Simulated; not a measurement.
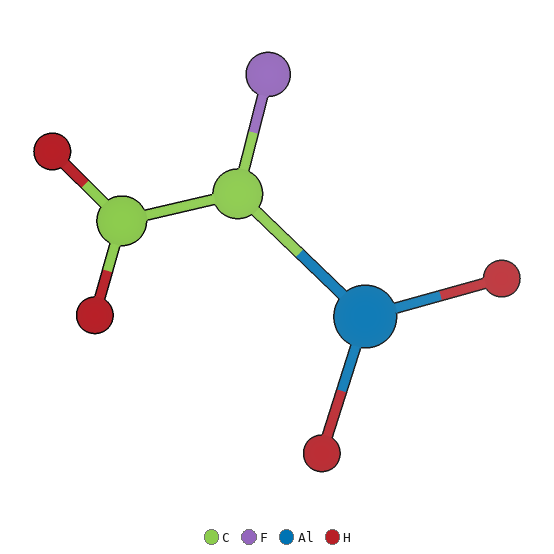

Source: calculation with the program.

A ball-and-stick model of a molecule.

What does the picture show?

It has 8 atoms: 2 carbon, 4 hydrogen, 1 aluminium and 1 fluorine (C₂H₄AlF). The point group is Cs. All atoms lie on one plane. Coordination: 2 C trigonal planar; 1 Al trigonal planar.

The PBE0-D4/def2-TZVP run behind this (8 atoms in its input) took 29 s (wall time) on 2 threads of Arm Neoverse V1. The host was shared, and the program was a development build.
